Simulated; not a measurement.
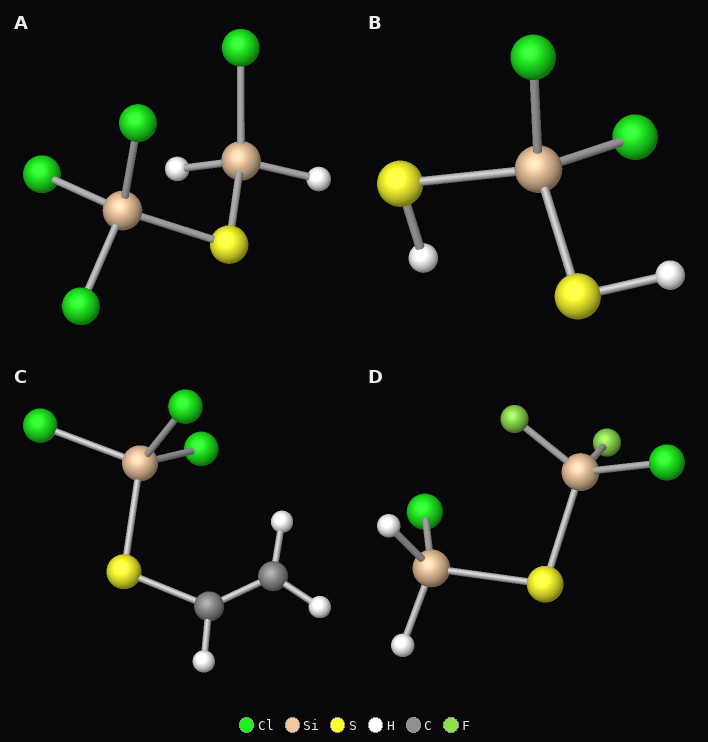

(Drawn from a calculation with the program.)

Match each picture to its SMILES.
(1) Cl[SiH2]S[Si](Cl)(Cl)Cl
(2) C=CS[Si](Cl)(Cl)Cl
(3) F[Si](F)(Cl)S[SiH2]Cl
(4) S[Si](S)(Cl)Cl

Answer. A is (1), B is (4), C is (2), D is (3).

Cost: 4 timed runs behind this (inputs of 7 to 10 atoms) needed 16 to 48 s of wall time each, on one NVIDIA H100 GPU, with 2 threads of AMD EPYC 7R13. The hosts and some GPUs were shared, and the program was a development build.
